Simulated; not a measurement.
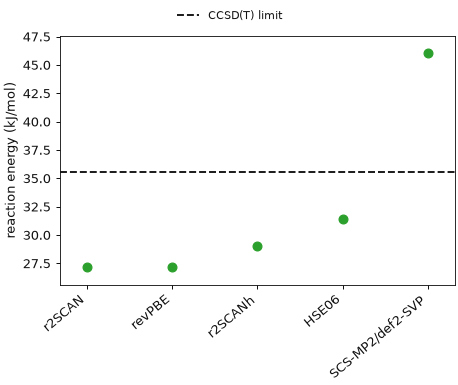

Electronic reaction energy of GeH₂Se₂F₂ ([F][Ge]([F])([SeH])[SeH]) + PH₃O₂ (OPO) → PH₃SeO₂ (OP(O)[SeH]) + GeH₂SeF₂ ([F][GeH]([F])[SeH]) (SMILES in brackets) at several levels (functionals in def2-TZVPP unless a basis is named), isolated molecules at PBE0-D4 triple-zeta geometries, minima by their frequencies, no zero-point or thermal terms. The line is frozen-core CCSD(T) at the basis limit (MP2 extrapolated from triple and quadruple zeta, plus CCSD(T) less MP2 in a smaller set). The distance of SCS-MP2/def2-SVP to the limit includes basis error. The limit lies 5.5 kJ/mol from CCSD(T)/def2-TZVPP, so the line itself is uncertain by a part of that.

Question: Which level comes closest to the line (CCSD(T) limit), and which misses most?

Answer: Closest HSE06 (31.4 kJ/mol), against 35.6 kJ/mol; farthest SCS-MP2/def2-SVP (46.1 kJ/mol).

Question: What range do the values span, the line included?

Answer: From 27.1 kJ/mol (r2SCAN) to 46.1 kJ/mol (SCS-MP2/def2-SVP).

Known limits of this run: no scalar relativity up to krypton; outer-core shells are correlated without core-valence functions, which makes the correlated values less sure.
